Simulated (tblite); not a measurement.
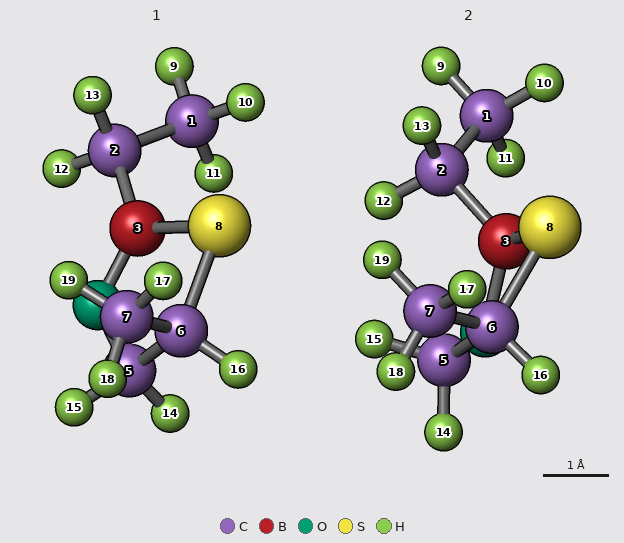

Two geometries of C5H11BOS, drawn at one scale. One is the start of a relaxation, the other its converged end. The picture is a ball-and-stick view, seen from a free direction.

Computed with GFN2-xTB geometry optimisation, gas phase (tblite). 

Which of the two is the end point?

Structure 1 is the relaxed one. After 87 geometry steps the energy has fallen by 133.3 kJ/mol. The O atom moves most after the best rigid fit: 1.31 Å. By element the largest moves are O 1.31 Å, H 1.18 Å, B 0.92 Å, C 0.43 Å, S 0.36 Å. Among the contacts that change: B–O 1.474 → 1.338 Å, B–S 1.858 → 1.816 Å, C–H 1.127 → 1.093 Å, C–H 1.108 → 1.089 Å. Bond angles that change, for instance: B–O–C 103.4° → 116.6°, C–B–S 118.3° → 125.1°, C–B–O 117.3° → 122.8°. Groups turn about C–O by about 60°, C–C by about 50°. The run took 0.99 s on 1 thread of Arm Neoverse N1 (shared host).
